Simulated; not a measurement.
# Layer-resolved density of states of Ru(0001)-(2x2)-N, bridge site

The density of states of Ru(0001)-(2x2)-N, bridge site, projected onto the atoms of each layer (LDA, 12 × 12 k-points in the plane). Symbols along the top name the layers, the dashed line is the Fermi level. The brightest or darkest 1 % of values share one colour.

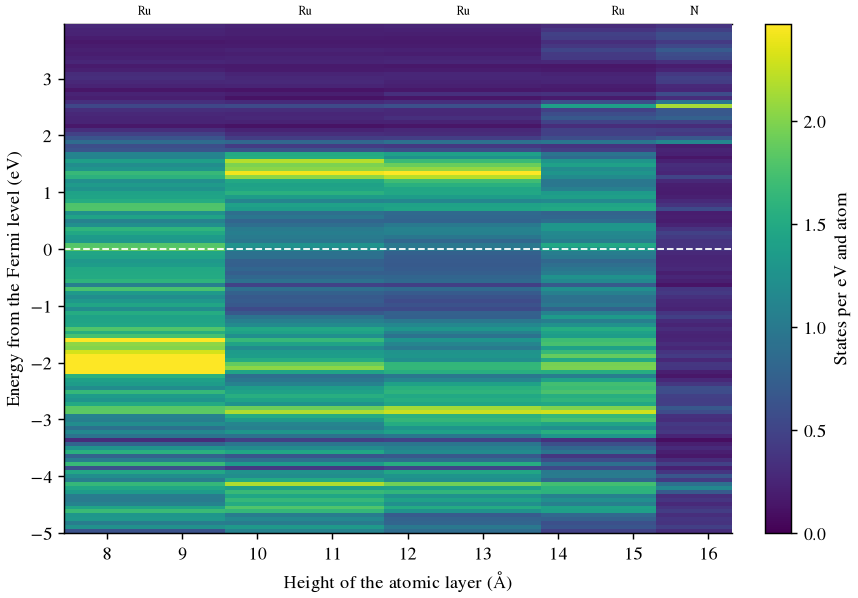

Within 1 eV of the Fermi level the Ru layer at 8.5 Å has the most states, 1.45 per eV and atom, and the N layer at 15.8 Å (one atom a cell, where full layers have four) the fewest, 0.30.

Unless a measurement is named, the values are calculated.

Cost of the run (SCF and DOS, LDA, Ru16N, 17 atoms, k-mesh 12×12×1, cutoff 420 eV): 9.8 min of wall time on 4 threads of Arm Neoverse V1, shared host.
